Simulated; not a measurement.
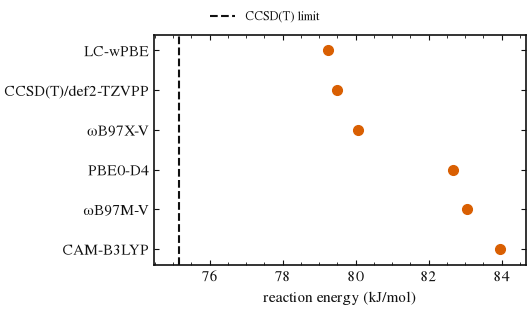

Electronic reaction energy of MgH₂SO ([OH][Mg][SH]) + CH₄BBrO₂ (COB(O)Br) → MgH₂O₂ ([OH][Mg][OH]) + CH₄BBrOS (COB(S)Br) (SMILES in brackets) at several levels (functionals in def2-TZVPP unless a basis is named), isolated molecules at PBE0-D4 triple-zeta geometries, minima by their frequencies, no zero-point or thermal terms. The line is frozen-core CCSD(T) at the basis limit (MP2 extrapolated from triple and quadruple zeta, plus CCSD(T) less MP2 in a smaller set). No dispersion term is added to LC-wPBE and CAM-B3LYP. The distance of CCSD(T)/def2-TZVPP to the limit includes basis error. The limit lies 4.3 kJ/mol from CCSD(T)/def2-TZVPP, so the line itself is uncertain by a part of that.

> What do zero-point energy and temperature add?

Zero-point change −5.2 kJ/mol; at 298.15 K and 1 bar the CCSD(T) limit plus thermal terms gives an enthalpy of reaction of 71.4 and a free energy of 73.4 kJ/mol (harmonic PBE0-D4 modes, ideal gas).

> Give the values.

```csv
level,kJ/mol,less CCSD(T) limit
LC-wPBE,79.3,4.1
CCSD(T)/def2-TZVPP,79.5,4.3
ωB97X-V,80.1,4.9
PBE0-D4,82.7,7.5
ωB97M-V,83.1,7.9
CAM-B3LYP,84.0,8.8
CCSD(T) limit,75.2,0.0
```

Note: no scalar relativity up to krypton; outer-core shells are correlated without core-valence functions, which makes the correlated values less sure; one conformer of each flexible molecule.
